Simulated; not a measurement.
# Ti2Cd: a trial structure relaxed

Aim: relax Ti2Cd from this start, fluorite type (Fm-3m, No. 225), and see where it ends.

Method: DFT PBE, scalar-relativistic, plane waves, PAW.

### Step 1. The structure to begin with

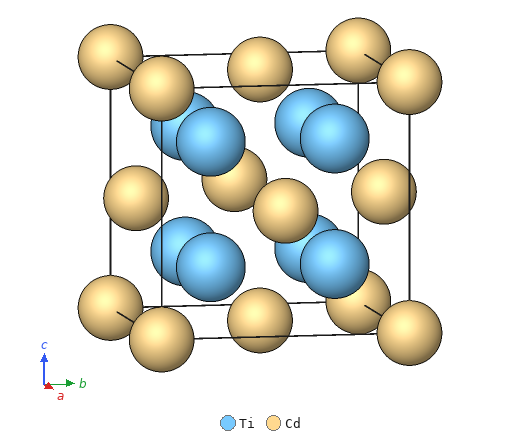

The starting structure, seen slightly off an axis (titanium blue, cadmium orange). Atoms on the faces are drawn again on the opposite ones. The cell drawn here is the conventional one.

Coordinates:

```
Ti Cd
1.0
     0.00000    3.01013    3.01013
     3.01013    0.00000    3.01013
     3.01013    3.01013    0.00000
Ti Cd
2 1
Direct
  0.25000 0.25000 0.25000
  0.75000 0.75000 0.75000
  0.00000 0.00000 0.00000
```

This is candidate A: fluorite type (Fm-3m, No. 225).

### Step 2. A first look at the start (candidate A)

The input, input.yaml:

```yaml
crystal:
  lattice:
    - [0.0, 3.0101288837, 3.0101288837]
    - [3.0101288837, 0.0, 3.0101288837]
    - [3.0101288837, 3.0101288837, 0.0]
  atoms:
    - { symbol: Ti, position: [0.25, 0.25, 0.25] }
    - { symbol: Ti, position: [0.75, 0.75, 0.75] }
    - { symbol: Cd, position: [0.0, 0.0, 0.0] }
basis:
  ecutwfc: 420
kpoints:
  mp_grid: { grid: [6, 6, 6] }
hamiltonian:
  xc: pbe
scf:
  occupations: { method: gaussian, width: 0.1 }
  lower_state_search: "off"
output:
  forces: true
  stress: true
  eigenvalues: true
```

Launch:

```
dft run input.yaml --threads 1 --pin off --max-ram 2560MiB --backend cpu --events-out ev --progress --plain --runs-dir out
```

Log, shortened:

```text
Warning: RAYON_NUM_THREADS=1 ignored (pool sized by the plan → 1); use --threads N
[...]
Pseudopotentials: kind: paw
Pseudopotential: Ti, paw, valence charge 12, recommended cutoff 420 eV (normal), Ti.paw
Pseudopotential: Cd, paw, valence charge 20, recommended cutoff 420 eV (normal), Cd.paw
Functional definition: PBE
[...]
Crystal: 3 atoms, lattice volume = 54.549 Å³
Basis set: ecut = 420 eV, 1067 PW (Γ), exchange–correlation on 60×60×60 points (8 copies of the dense FFT grid, shifted against one another)
Bands: 27, of which v1, the nominal top of the filled ones, is band 22 counted from 1 (21 counted from 0)
Symmetry: 48 space group operations
Space group: Fm-3m (ITA 225), of the structure as read, at distance tolerance 3.8e-5 Å
[...]
SCF iter   6: F=-13251.136981 eV  HF=-13251.136981 eV  |F-HF|=1.38e-8  |Δ(HF+E_count)|=   3.05e-7  Δρ=1.58e-5  dr2=9.96e-8  ethr=2.27e-10  ⟨swp⟩=5.6  Hψ=1760  notcnv=0
[...]
SCF converged after 6 iterations
Free energy (F): -13251.136981 eV
[...]
E sigma→0 (E₀):  -13251.126495 eV
Entropy (-TS):   -0.020972 eV (-6.991 meV/atom)
Fermi energy:    14.129749 eV
[...]
--- Forces (eV/Å), atoms counted from 1 ---
  atom   1  Ti    -0.00000000     0.00000000    -0.00000000
  atom   2  Ti    -0.00000000    -0.00000000    -0.00000000
  atom   3  Cd    -0.00000000    -0.00000000     0.00000000
[...]
--- Stress (GPa, compression-positive) ---
       20.952918       0.000000       0.000000
       -0.000000      20.952918       0.000000
        0.000000      -0.000000      20.952918
  P = ⅓ Tr σ = 20.9529 GPa (209.529 kbar)
--- Band table (eV; the first three rows and the last of 16) ---
[... band rows left out ...]
[...]
```

Run time: 2.8 s. Hardware: 1 thread of AMD EPYC 7R43 (Zen 3), shared host; peak memory 0.36 GiB.

From the probe: pressure 21.0 GPa, largest force 0.00 eV/Å, gap on this mesh none (metal). With stress or forces this large, a rough relaxation on a coarse mesh goes ahead of the careful one.

### Step 3. Rough relaxation on the coarse mesh (candidate A)

input.yaml, as its differences from that of step 2:

```diff
@@ -22 +22,6 @@
   eigenvalues: true
+relax:
+  adjacent_minimum: "off"
+  f_tol: 0.04
+  max_steps: 70
+  cell: { stress_tol: 0.4 }
```

Launch:

```
dft run input.yaml --threads 1 --pin off --max-ram 2560MiB --backend cpu --events-out ev --progress --plain --runs-dir out
```

Log:

```text
Warning: RAYON_NUM_THREADS=1 ignored (pool sized by the plan → 1); use --threads N
Engine: dft, x86_64-unknown-linux-gnu
[... 4 set-up lines as earlier in the session ...]
  parameter kappa = 0.804
  parameter beta = 0.06672455060314922
  exchange = pbe_x(kappa = kappa, mu = beta*pi^2/3)
  correlation = pbe_c(beta = beta)
Crystal: 3 atoms, lattice volume = 54.549 Å³
Basis set: ecut = 420 eV, 1067 PW (Γ), exchange–correlation on 60×60×60 points (8 copies of the dense FFT grid, shifted against one another)
Bands: 27, of which v1, the nominal top of the filled ones, is band 22 counted from 1 (21 counted from 0)
[... 2 set-up lines as earlier in the session ...]
k-points: 16 of 216
Non-local potential: Ti, projectors of the file, l = 0: 3, l = 1: 2, l = 2: 3, l = 3: 1
Non-local potential: Cd, projectors of the file, l = 0: 3, l = 1: 2, l = 2: 2, l = 3: 1
PAW form: soft (Blöchl's): semilocal exchange-correlation on the pseudo side does not see the compensation charge
PAW one-centre angular grid: Ti, 590 points (default); XC on 64 Gauss nodes
PAW one-centre angular grid: Cd, 590 points (default); XC on 64 Gauss nodes
Initial density: superposition of atomic densities (neutral atoms: chi_scale 0, normalization atom), corrected by the library's trained network
Initial wavefunctions: pseudopotential atomic-orbital guess
Functional: x = pbe(κ = 0.804, μ = 0.2195149727645171), c = pbe(β = 0.06672455060314922)
SCF iter   1: F=—  HF=-13251.136847 eV  |F-HF|=—  |Δ(HF+E_count)|=         —  Δρ=2.71e-3  dr2=3.79e-3  ethr=1.77e-3  ⟨swp⟩=4.1  Hψ=1462  notcnv=0
preconditioner: auto → Kerker (q_TF=auto, 2.632 Å⁻¹)  [metal: Δε(μ)=0.095 eV  Ē_g=6.917 eV  σ=0.100 eV  W_gap=0.43  n_scr=14 (ndim 8)  ℏωp=22.5 eV  f_vac=0.000  D(μ)=4.18/eV (n_scr^D=58)]
SCF iter   2: F=—  HF=-13251.136844 eV  |F-HF|=—  |Δ(HF+E_count)|=   3.03e-6  Δρ=1.28e-3  dr2=9.14e-4  ethr=8.62e-6  ⟨swp⟩=2.0  Hψ=698  notcnv=0
SCF iter   3: F=—  HF=-13251.137004 eV  |F-HF|=—  |Δ(HF+E_count)|=   1.60e-4  Δρ=4.40e-4  dr2=1.90e-4  ethr=2.08e-6  ⟨swp⟩=2.0  Hψ=494  notcnv=0
SCF iter   4: F=—  HF=-13251.136989 eV  |F-HF|=—  |Δ(HF+E_count)|=   1.49e-5  Δρ=1.55e-4  dr2=2.82e-5  ethr=4.32e-7  ⟨swp⟩=2.0  Hψ=496  notcnv=0
SCF iter   5: F=—  HF=-13251.136981 eV  |F-HF|=—  |Δ(HF+E_count)|=   8.22e-6  Δρ=4.66e-5  dr2=7.71e-7  ethr=6.41e-8  ⟨swp⟩=2.0  Hψ=552  notcnv=0
SCF iter   6: F=-13251.136981 eV  HF=-13251.136981 eV  |F-HF|=1.41e-8  |Δ(HF+E_count)|=   3.05e-7  Δρ=1.58e-5  dr2=9.98e-8  ethr=2.27e-10  ⟨swp⟩=5.6  Hψ=1738  notcnv=0
SCF 1 converged in 6 iterations: F = -13251.136981 eV  dr2 = 9.98e-8
relax step   1: F+E_penalty+E_count = -13251.13698091 eV  Δ(F+E_penalty+E_count) = +0.000e0 eV  max|allowed force component| = 7.710e-18 eV/Å  Δτ_max = 0.0000 Å  P = +20.953 GPa  Ω = 54.549 Å³  (6 SCF iters, dr2 threshold 1.00e-7 eV, accepted)
Crystal: 3 atoms, lattice volume = 62.922 Å³
Basis set: ecut = 420 eV, 1243 PW (Γ), exchange–correlation on 60×60×60 points (8 copies of the dense FFT grid, shifted against one another)
Initial density: handed on by an earlier stage of this run
Initial wavefunctions: those handed on with the density
iter 1 solved again at ethr=4.26e-4 eV; its pass at ethr=3.10e-3 eV (dr2=1.87e-1 eV) is discarded
SCF iter   1: F=—  HF=-13251.760716 eV  |F-HF|=—  |Δ(HF+E_count)|=         —  Δρ=1.39e-2  dr2=1.87e-1  ethr=4.26e-4  ⟨swp⟩=1.0  Hψ=2335  notcnv=0
preconditioner: auto → Kerker (q_TF=auto, 2.570 Å⁻¹)  [metal: Δε(μ)=0.011 eV  Ē_g=6.663 eV  σ=0.100 eV  W_gap=0.06  n_scr=14 (ndim 8)  ℏωp=20.9 eV  f_vac=0.000  D(μ)=5.20/eV (n_scr^D=58)]
SCF iter   2: F=—  HF=-13251.719021 eV  |F-HF|=—  |Δ(HF+E_count)|=   4.17e-2  Δρ=5.49e-3  dr2=3.29e-2  ethr=4.24e-4  ⟨swp⟩=2.0  Hψ=672  notcnv=0
SCF iter   3: F=—  HF=-13251.709759 eV  |F-HF|=—  |Δ(HF+E_count)|=   9.26e-3  Δρ=2.14e-3  dr2=3.41e-3  ethr=7.48e-5  ⟨swp⟩=2.0  Hψ=572  notcnv=0
SCF iter   4: F=—  HF=-13251.708904 eV  |F-HF|=—  |Δ(HF+E_count)|=   8.55e-4  Δρ=3.92e-4  dr2=7.30e-5  ethr=7.75e-6  ⟨swp⟩=2.0  Hψ=579  notcnv=0
SCF iter   5: F=—  HF=-13251.708919 eV  |F-HF|=—  |Δ(HF+E_count)|=   1.44e-5  Δρ=1.26e-4  dr2=1.20e-5  ethr=1.66e-7  ⟨swp⟩=2.0  Hψ=692  notcnv=0
SCF iter   6: F=—  HF=-13251.708919 eV  |F-HF|=—  |Δ(HF+E_count)|=   4.19e-8  Δρ=4.93e-5  dr2=2.44e-6  ethr=2.72e-8  ⟨swp⟩=3.0  Hψ=716  notcnv=0
SCF iter   7: F=-13251.708919 eV  HF=-13251.708919 eV  |F-HF|=1.20e-7  |Δ(HF+E_count)|=   2.52e-7  Δρ=1.50e-5  dr2=2.65e-7  ethr=6.82e-10  ⟨swp⟩=3.0  Hψ=1692  notcnv=0
SCF 2 converged in 7 iterations: F = -13251.708919 eV  dr2 = 2.65e-7
relax step   2: F+E_penalty+E_count = -13251.70891887 eV  Δ(F+E_penalty+E_count) = -5.719e-1 eV  max|allowed force component| = 5.937e-17 eV/Å  Δτ_max = 0.0000 Å  P = +3.034 GPa  Ω = 62.922 Å³  energy of the carried Pulay correction = -1.968e-3 eV  (7 SCF iters, dr2 threshold 3.00e-7 eV, accepted)
Crystal: 3 atoms, lattice volume = 64.598 Å³
iter 1 solved again at ethr=1.03e-5 eV; its pass at ethr=3.10e-3 eV (dr2=4.53e-3 eV) is discarded
SCF iter   1: F=—  HF=-13251.729031 eV  |F-HF|=—  |Δ(HF+E_count)|=         —  Δρ=2.27e-3  dr2=4.76e-3  ethr=1.03e-5  ⟨swp⟩=1.1  Hψ=2113  notcnv=0
preconditioner: auto → Kerker (q_TF=auto, 2.559 Å⁻¹)  [metal: Δε(μ)=0.006 eV  Ē_g=6.291 eV  σ=0.100 eV  W_gap=0.03  n_scr=14 (ndim 8)  ℏωp=20.7 eV  f_vac=0.000  D(μ)=5.22/eV (n_scr^D=58)]
SCF iter   2: F=—  HF=-13251.727931 eV  |F-HF|=—  |Δ(HF+E_count)|=   1.10e-3  Δρ=9.07e-4  dr2=8.53e-4  ethr=1.03e-5  ⟨swp⟩=2.0  Hψ=516  notcnv=0
SCF iter   3: F=—  HF=-13251.727686 eV  |F-HF|=—  |Δ(HF+E_count)|=   2.45e-4  Δρ=3.42e-4  dr2=8.57e-5  ethr=1.94e-6  ⟨swp⟩=2.0  Hψ=571  notcnv=0
SCF iter   4: F=—  HF=-13251.727655 eV  |F-HF|=—  |Δ(HF+E_count)|=   3.09e-5  Δρ=6.22e-5  dr2=1.97e-6  ethr=1.95e-7  ⟨swp⟩=2.0  Hψ=579  notcnv=0
SCF iter   5: F=—  HF=-13251.727655 eV  |F-HF|=—  |Δ(HF+E_count)|=   3.79e-7  Δρ=1.81e-5  dr2=3.32e-7  ethr=4.48e-9  ⟨swp⟩=3.0  Hψ=795  notcnv=0
SCF iter   6: F=-13251.727655 eV  HF=-13251.727655 eV  |F-HF|=1.91e-8  |Δ(HF+E_count)|=   1.06e-8  Δρ=9.22e-6  dr2=7.82e-8  ethr=6.82e-10  ⟨swp⟩=5.1  Hψ=1583  notcnv=0
SCF 3 converged in 6 iterations: F = -13251.727655 eV  dr2 = 7.82e-8
relax step   3: F+E_penalty+E_count = -13251.72765518 eV  Δ(F+E_penalty+E_count) = -1.874e-2 eV  max|allowed force component| = 6.630e-17 eV/Å  Δτ_max = 0.0000 Å  P = +0.665 GPa  Ω = 64.598 Å³  energy of the carried Pulay correction = -2.329e-3 eV  (6 SCF iters, dr2 threshold 3.00e-7 eV, accepted)
Crystal: 3 atoms, lattice volume = 65.120 Å³
iter 1 solved again at ethr=9.47e-7 eV; its pass at ethr=3.10e-3 eV (dr2=4.17e-4 eV) is discarded
SCF iter   1: F=—  HF=-13251.728712 eV  |F-HF|=—  |Δ(HF+E_count)|=         —  Δρ=6.81e-4  dr2=4.25e-4  ethr=9.47e-7  ⟨swp⟩=2.0  Hψ=2112  notcnv=0
preconditioner: auto → Kerker (q_TF=auto, 2.556 Å⁻¹)  [metal: Δε(μ)=0.006 eV  Ē_g=6.229 eV  σ=0.100 eV  W_gap=0.03  n_scr=14 (ndim 8)  ℏωp=20.6 eV  f_vac=0.000  D(μ)=5.27/eV (n_scr^D=58)]
SCF iter   2: F=—  HF=-13251.728613 eV  |F-HF|=—  |Δ(HF+E_count)|=   9.88e-5  Δρ=2.73e-4  dr2=7.72e-5  ethr=9.47e-7  ⟨swp⟩=2.0  Hψ=515  notcnv=0
SCF iter   3: F=—  HF=-13251.728598 eV  |F-HF|=—  |Δ(HF+E_count)|=   1.50e-5  Δρ=1.02e-4  dr2=7.53e-6  ethr=1.75e-7  ⟨swp⟩=2.0  Hψ=562  notcnv=0
iter 4 did not close the SCF: its close was put off for the readings that it lacked (scf_convergence_deferred on its scf_iter line)
SCF iter   4: F=-13251.728596 eV  HF=-13251.728596 eV  |F-HF|=1.17e-8  |Δ(HF+E_count)|=   1.66e-6  Δρ=1.83e-5  dr2=1.89e-7  ethr=1.71e-8  ⟨swp⟩=2.0  Hψ=581  notcnv=0
iter 5 did not close the SCF: its close was put off for the readings that it lacked (scf_convergence_deferred on its scf_iter line)
SCF iter   5: F=-13251.728596 eV  HF=-13251.728596 eV  |F-HF|=1.22e-8  |Δ(HF+E_count)|=   4.01e-8  Δρ=6.01e-6  dr2=3.79e-8  ethr=4.31e-10  ⟨swp⟩=3.0  Hψ=795  notcnv=0
SCF iter   6: F=-13251.728596 eV  HF=-13251.728596 eV  |F-HF|=2.34e-9  |Δ(HF+E_count)|=  2.07e-10  Δρ=3.05e-6  dr2=8.87e-9  ethr=8.62e-11  ⟨swp⟩=2.0  Hψ=1283  notcnv=0
SCF 4 converged in 6 iterations: F = -13251.728596 eV  dr2 = 8.87e-9
relax step   4: F+E_penalty+E_count = -13251.72859647 eV  Δ(F+E_penalty+E_count) = -9.413e-4 eV  max|allowed force component| = 6.476e-17 eV/Å  Δτ_max = 0.0000 Å  P = -0.014 GPa  Ω = 65.120 Å³  energy of the carried Pulay correction = -2.439e-3 eV  (6 SCF iters, dr2 threshold 3.00e-7 eV, accepted)
Basis set: ecut = 420 eV, 1243 PW (Γ), exchange–correlation on 64×64×64 points (8 copies of the dense FFT grid, shifted against one another)
Initial wavefunctions: pseudopotential atomic-orbital guess (no wavefunctions were taken with the density)
iter 1 solved again at ethr=1.03e-7 eV; its pass at ethr=3.10e-3 eV (dr2=4.51e-5 eV) is discarded
SCF iter   1: F=—  HF=-13251.732263 eV  |F-HF|=—  |Δ(HF+E_count)|=         —  Δρ=4.71e-4  dr2=7.32e-6  ethr=1.03e-7  ⟨swp⟩=3.0  Hψ=2584  notcnv=0
preconditioner: auto → Kerker (q_TF=auto, 2.556 Å⁻¹)  [metal: Δε(μ)=0.006 eV  Ē_g=6.214 eV  σ=0.100 eV  W_gap=0.03  n_scr=14 (ndim 8)  ℏωp=20.6 eV  f_vac=0.000  D(μ)=5.27/eV (n_scr^D=58)]
SCF iter   2: F=—  HF=-13251.732633 eV  |F-HF|=—  |Δ(HF+E_count)|=   3.69e-4  Δρ=2.47e-4  dr2=4.74e-6  ethr=1.66e-8  ⟨swp⟩=2.0  Hψ=726  notcnv=0
SCF iter   3: F=—  HF=-13251.732760 eV  |F-HF|=—  |Δ(HF+E_count)|=   1.27e-4  Δρ=3.53e-5  dr2=6.99e-8  ethr=1.08e-8  ⟨swp⟩=2.0  Hψ=515  notcnv=0
SCF iter   4: F=—  HF=-13251.732765 eV  |F-HF|=—  |Δ(HF+E_count)|=   5.72e-6  Δρ=3.55e-6  dr2=5.07e-9  ethr=1.59e-10  ⟨swp⟩=2.0  Hψ=774  notcnv=0
iter 5 did not close the SCF: its close was put off for the readings that it lacked (scf_convergence_deferred on its scf_iter line)
SCF iter   5: F=-13251.732765 eV  HF=-13251.732765 eV  |F-HF|=5.95e-10  |Δ(HF+E_count)|=   1.19e-8  Δρ=1.04e-6  dr2=8.37e-10  ethr=1.15e-11  ⟨swp⟩=2.0  Hψ=694  notcnv=0
SCF iter   6: F=-13251.732765 eV  HF=-13251.732765 eV  |F-HF|=7.64e-11  |Δ(HF+E_count)|=  6.82e-10  Δρ=4.66e-7  dr2=2.40e-10  ethr=1.90e-12  ⟨swp⟩=1.9  Hψ=1380  notcnv=0
SCF 5 converged in 6 iterations: F = -13251.732765 eV  dr2 = 2.40e-10
relax step   5: F+E_penalty+E_count = -13251.73276548 eV  Δ(F+E_penalty+E_count) = -4.169e-3 eV  max|allowed force component| = 5.243e-17 eV/Å  Δτ_max = 0.0000 Å  P = +0.131 GPa  Ω = 65.120 Å³  stress off target by 1.31e-1 GPa  SCF on the basis re-selected at this cell (its energy is not comparable with the rows above)  (6 SCF iters)
basis re-selected at this cell: Δ(F+E_penalty+E_count) = -4.169e-3 eV, ΔP = +0.145 GPa vs the last step (what re-selecting the basis moved, of the pressure what is left beyond the Pulay correction that the steps carried, after the strain that the cell walked since its last selection, with what the two solves' SCF thresholds leave and, on support functions, any second-order correction that the steps lacked; it is no measure of the basis error at this ecutwfc). The dense FFT grid was sized anew with the basis: this SCF ran on 32×32×32 points, the steps before it on 30×30×30, so part of this shift can come from that change (see relax.cell in the input reference). This SCF's stress stands 1.31e-1 GPa from its target on what of the cell is left free (relax.cell.stress_tol is 4.00e-1 GPa) and its largest allowed force component is 5.24e-17 eV/Å (relax.f_tol is 4.00e-2 eV/Å): within both
SCF converged after 6 iterations
Free energy (F): -13251.732765 eV
Harris-Foulkes:  -13251.732765 eV  (|F-HF|=7.64e-11)
Internal energy: -13251.706435 eV  (E = F + TS)
E sigma→0 (E₀):  -13251.719600 eV
Entropy (-TS):   -0.026331 eV (-8.777 meV/atom)
Fermi energy:    11.314115 eV
--- Per-component energies (eV) ---
  E_band       = -822.008941
  E_kinetic    = 1045.008449
  E_local      = -5467.506300  (includes V_loc(G=0)·N_el)
  E_nonlocal   = 47.702247
  E_hartree    = 2445.682264
  E_xc         = -370.948551
  E_vxc        = -464.627008  (∫ρ·V_xc dr)
  E_paw        = -6173.774375  (= ΣΔE_a)
  E_vpaw       = -873.952149  (= ΣTr[D̂ρ^β])
  E_aug_tail   = 0.000254  (compensation charges beyond the density's cutoff)
  E_ewald      = -4777.870422
  E_smearing   = -0.026331  (= −TS)
  E_closure    = 0.000000  (closes the sum)
  Σ components = -13251.732765   (vs F -13251.732765, Δ=0.00e0)
--- Forces (eV/Å), atoms counted from 1 ---
  atom   1  Ti    -0.00000000     0.00000000     0.00000000
  atom   2  Ti     0.00000000    -0.00000000    -0.00000000
  atom   3  Cd    -0.00000000    -0.00000000    -0.00000000
  max |Σ_I F_I| component: 9.25e-18 eV/Å
--- Stress (GPa, compression-positive) ---
        0.131182      -0.000000      -0.000000
       -0.000000       0.131182      -0.000000
       -0.000000      -0.000000       0.131182
  P = ⅓ Tr σ = 0.1312 GPa (1.312 kbar)
--- Band table (eV; the first three rows and the last of 16) ---
  k-point 0: bands = ["-91.3808", "-52.4065", "-52.4065", "-52.4065", "-45.7920", "-45.7539", "-22.0847", "-22.0847", "-22.0847", "-21.9696", "-21.9696", "-21.9696", "2.6132", "2.6132", "2.6132", "2.7337", "2.7337", "4.6590", "10.1291", "10.1291", "10.1291", "10.9490", "10.9490", "13.3800", "13.3800", "13.3800", "13.9505"]
  k-point 1: bands = ["-91.3808", "-52.4066", "-52.4065", "-52.4065", "-45.7892", "-45.7564", "-22.0774", "-22.0772", "-22.0772", "-21.9793", "-21.9775", "-21.9775", "2.6006", "2.6145", "2.6145", "2.7426", "2.7426", "4.9837", "9.9014", "10.2699", "10.2699", "11.0508", "11.0508", "13.0971", "13.2342", "13.2342", "13.5628"]
  k-point 2: bands = ["-91.3808", "-52.4068", "-52.4065", "-52.4065", "-45.7820", "-45.7632", "-22.0580", "-22.0565", "-22.0565", "-22.0032", "-21.9990", "-21.9990", "2.5702", "2.6159", "2.6159", "2.7622", "2.7622", "5.8759", "9.2151", "10.5915", "10.5915", "11.3920", "11.3920", "12.5434", "12.7447", "12.7447", "12.8965"]
  k-point 15: bands = ["-91.3808", "-52.4069", "-52.4067", "-52.4065", "-45.7753", "-45.7694", "-22.1130", "-22.1023", "-22.0631", "-21.9939", "-21.9558", "-21.9488", "2.5320", "2.6034", "2.6444", "2.7237", "2.8215", "7.3861", "8.9191", "10.2356", "10.6961", "11.2195", "11.6510", "11.7585", "12.4668", "12.6837", "12.8629"]
--- Relaxed structure (4 steps of the walk, 4 accepted, 1 SCFs on fresh bases) ---
  F+E_penalty+E_count = -13251.73276548 eV   max|allowed force component| = 5.243e-17 eV/Å   (the final SCF, on the basis selected at the relaxed cell)
  cell:  # Å, volume = 65.1196 Å³
    - [6.878752243059816e-34, 3.193208517958676, 3.1932085179586758]
    - [3.1932085179586758, 1.4903963197568834e-33, 3.1932085179586758]
    - [3.1932085179586758, 3.193208517958676, -1.4649194594574822e-33]
  atoms:
    - { symbol: Ti, position: [0.24999999999999997, 0.24999999999999997, 0.24999999999999997] }
    - { symbol: Ti, position: [0.75, 0.7499999999999998, 0.7500000000000001] }
    - { symbol: Cd, position: [-4.296350728424011e-33, 4.202377688892835e-33, 2.764512428595779e-33] }
```

Run time: 11 s. Hardware: 1 thread of AMD EPYC 7R43 (Zen 3), shared host; peak memory 0.4 GiB.

Step by step:

```
step  energy from step 1 (eV/cell)  largest force component (eV/Å)  pressure (GPa)  volume (Å³)
   1                        0.0000                          0.0000           20.95        54.55
   2                       -0.5719                          0.0000            3.03        62.92
   3                       -0.5907                          0.0000            0.66        64.60
   4                       -0.5916                          0.0000           -0.01        65.12
   5                       -0.5958                          0.0000            0.13        65.12
```

Step 1 is the start. Step 5 repeats the geometry before it on a plane-wave basis chosen anew for that cell, so its energy need not be comparable with the rows above.

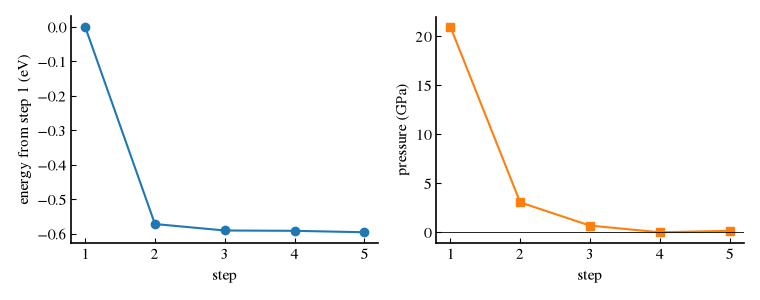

Energy and pressure along the relaxation.

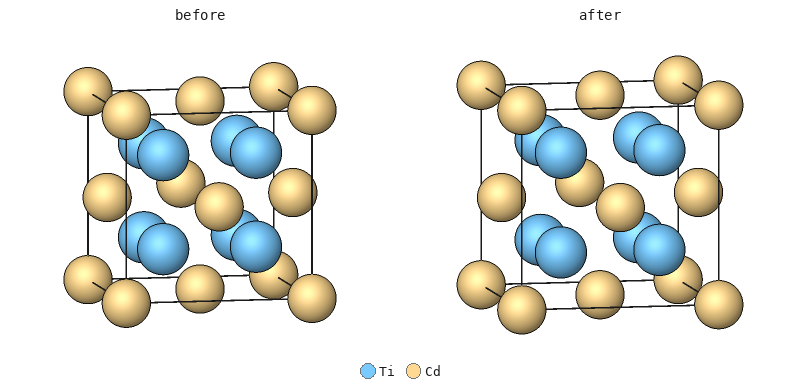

Before and after, at one scale.

Lengths and angles in the start's conventional setting:

|  | before | after | change |
| --- | --- | --- | --- |
| a (Å) | 6.020 | 6.386 | +6.1 % |
| b (Å) | 6.020 | 6.386 | +6.1 % |
| c (Å) | 6.020 | 6.386 | +6.1 % |
| volume (Å³/atom) | 18.18 | 21.71 | +19.4 % |
| shortest distance (Å) | 2.607 | 2.765 | +6.1 % |
| space group (0.01 Å) | Fm-3m | Fm-3m | same |

Forces and stress were held to the start's 48 operations: a distortion of lower symmetry was not tested.

(Part 1 of 3 ends here.)
